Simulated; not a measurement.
**C5H12S (3-methyl-2-butanethiol) at B3LYP/6-31G(d) (spherical functions)**

What is the electronic atomisation energy of C5H12S (3-methyl-2-butanethiol) at B3LYP/6-31G* (spherical functions)? 

Program for the calculation: unnamed code.

40 further runs of the same task are left out: 40 set aside as unsound or not needed. Runs told in other sessions of the task aren't counted.

## Step 1: Starting point

C5H12S: 18 atoms, total charge 0, spin state singlet. SMILES: `CC(C)C(C)S`. Geometry: relaxed at PBE0-D4/def2-TZVP. This is one conformer, not always the lowest.

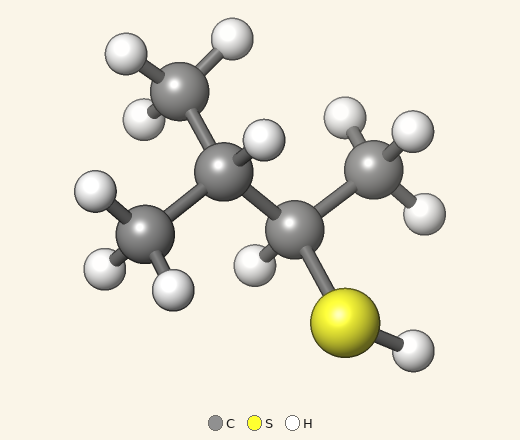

The structure, seen from a chosen angle (carbon grey, sulfur yellow, hydrogen white).

## Step 2: A single-point energy at B3LYP/6-31G(d) (spherical functions)

Contents of molecule.yaml:

```yaml
crystal:
  periodic: [false, false, false]
  atoms:
    - {symbol: C, position_ang: [0.196250, -0.929860, 1.453060]}
    - {symbol: C, position_ang: [0.645820, -0.071160, 0.276750]}
    - {symbol: C, position_ang: [1.739360, -0.794070, -0.498850]}
    - {symbol: C, position_ang: [-0.539830, 0.304250, -0.619850]}
    - {symbol: C, position_ang: [-1.655840, 1.017340, 0.119940]}
    - {symbol: S, position_ang: [0.091590, 1.352280, -1.980980]}
    - {symbol: H, position_ang: [-0.485240, -0.401880, 2.121190]}
    - {symbol: H, position_ang: [-0.306120, -1.837710, 1.103610]}
    - {symbol: H, position_ang: [1.061310, -1.239700, 2.043730]}
    - {symbol: H, position_ang: [1.061060, 0.865500, 0.671470]}
    - {symbol: H, position_ang: [1.353330, -1.720780, -0.935100]}
    - {symbol: H, position_ang: [2.567040, -1.057070, 0.163830]}
    - {symbol: H, position_ang: [2.141900, -0.188090, -1.312210]}
    - {symbol: H, position_ang: [-0.927340, -0.615950, -1.071100]}
    - {symbol: H, position_ang: [-2.099270, 0.370400, 0.880320]}
    - {symbol: H, position_ang: [-2.454750, 1.310700, -0.563960]}
    - {symbol: H, position_ang: [-1.280250, 1.921330, 0.605740]}
    - {symbol: H, position_ang: [-1.109040, 1.714470, -2.457550]}
basis:
  gaussian:
    orbitals: 6-31G_st_-spherical.json
total_charge: 0
hamiltonian:
  xc: {name: B3LYP}
accuracy: high
output:
  orbitals: {seedname: orbitals}
```

The basis set 6-31G* is read from a file made from the Basis Set Exchange's data (not shown).

Launch:

```console
$ dft run molecule.yaml --threads 1 --pin off --max-ram 3480MiB --events-out events.jsonl --progress --plain --runs-dir runs
```

Log:

```text
Warning: RAYON_NUM_THREADS=1 ignored (pool sized by the plan → 1); use --threads N
Functional definition: B3LYP
  name "B3LYP"
  parameter a0 = 0.2
  parameter ax = 0.72
  parameter ac = 0.81
  exchange = (1 - a0 - ax)*slater_x + ax*b88_x + a0*exact_x
  correlation = (1 - ac)*vwn_rpa_c + ac*lyp_c
2902 factors; integrals over basis functions are off by at most 4.7e-9 eV
mean field evaluation 1: about -16206.8030 eV, gradient 6.1e1 eV
mean field evaluation 2: about -16201.8995 eV, gradient 7.4e1 eV
mean field evaluation 4: about -16216.1092 eV, gradient 2.9e0 eV
mean field evaluation 8: about -16216.4972 eV, gradient 2.4e-1 eV
mean field evaluation 16: about -16216.4974 eV, gradient 6.6e-5 eV
mean field -16216.49738499 eV, -595.9452869617 hartree, gradient 3.2e-8 eV, S^2 0.000000; 0 other end points of the search recorded, 0 dependent functions left out
reference -16216.49742740 eV, -595.9452885204 hartree; 29, 29 occupied and 83, 83 virtual orbitals, 2902 factors
Total energy: -16216.49742740 eV, -595.9452885204 hartree
```

It took 11 s on 1 thread of Intel Xeon 6975P-C (Granite Rapids), shared host; peak memory 0.54 GiB.

## Step 3: The C atom at the same level

Contents of job.yaml:

```yaml
crystal:
  periodic: [false, false, false]
  atoms:
    - {symbol: C, position_ang: [0.000000, 0.000000, 0.000000]}
basis:
  gaussian: {orbitals: 6-31G_st_-spherical.json}
magnetization: {spin_polarized: true, initial_magnetization: 2}
hamiltonian: {xc: {name: B3LYP}}
accuracy: high
```

The basis set 6-31G* is read from a file made from the Basis Set Exchange's data (not shown).

Run the same way, it converges to -37.84469 Eh (log not shown).

## Step 4: The H atom

Contents of job.yaml:

```yaml
crystal:
  periodic: [false, false, false]
  atoms:
    - {symbol: H, position_ang: [0.000000, 0.000000, 0.000000]}
basis:
  gaussian:
    orbitals: "6-31G*"
magnetization:
  spin_polarized: true
  initial_magnetization: 1
hamiltonian:
  xc: {name: B3LYP}
accuracy: high
```

Run the same way, it converges to -0.50027 Eh (log not shown).

## Step 5: The S atom

Contents of run.yaml:

```yaml
crystal:
  periodic: [false, false, false]
  atoms:
    - {symbol: S, position_ang: [0.000000, 0.000000, 0.000000]}
basis:
  gaussian: {orbitals: 6-31G_st_-spherical.json}
magnetization: {spin_polarized: true, initial_magnetization: 2}
hamiltonian: {xc: {name: B3LYP}}
accuracy: high
```

The basis set 6-31G* is read from a file made from the Basis Set Exchange's data (not shown).

Run the same way, it converges to -398.10192 Eh (log not shown).

## Step 6: Outcome

At B3LYP/6-31G* (spherical functions):

| quantity | value |
| --- | --- |
| molecule: total energy | -595.94529 Eh |
| molecule: HOMO energy | -6.27 eV |
| molecule: LUMO energy | 0.87 eV |
| molecule: HOMO–LUMO gap | 7.14 eV |
| C atom: total energy | -37.84469 Eh |
| C atom: ⟨S²⟩ | 2.002 |
| H atom: total energy | -0.50027 Eh |
| H atom: ⟨S²⟩ | 0.750 |
| S atom: total energy | -398.10192 Eh |
| S atom: ⟨S²⟩ | 2.002 |
| electronic atomisation energy | 71.202 eV |

What this shows: Taking the molecule apart into free atoms costs 71.20 eV (6870 kJ/mol), before zero-point energy and without spin-orbit coupling.
